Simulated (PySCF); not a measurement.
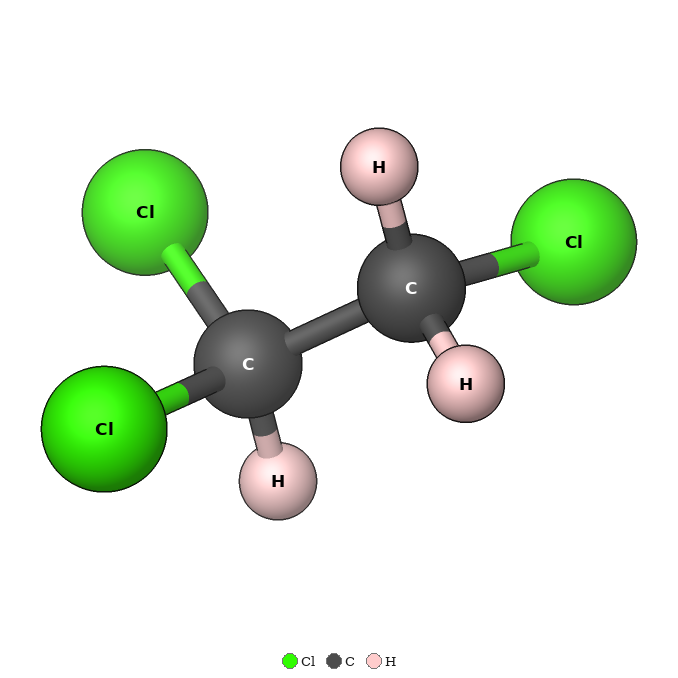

The picture shows a molecular structure as a ball-and-stick model.

The geometry was computed by an optimisation with PBE0-D3(BJ)/def2-SVP. No frequency run is at hand to confirm it as a minimum.

Describe the molecule.

It has 8 atoms: 2 carbon, 3 hydrogen and 3 chlorine (C₂H₃Cl₃). As SMILES it reads `ClCC(Cl)Cl`. It has no ring. Among its groups: C–Cl bond. The point group is C1. Coordination: 2 C tetrahedral.

The PBE0-D3(BJ)/def2-SVP geometry optimisation behind this (8 atoms in its input) took 27 s of wall time on one thread of Arm Neoverse V1, with a peak memory of 0.42 GiB. The host was shared, so the time is rough.
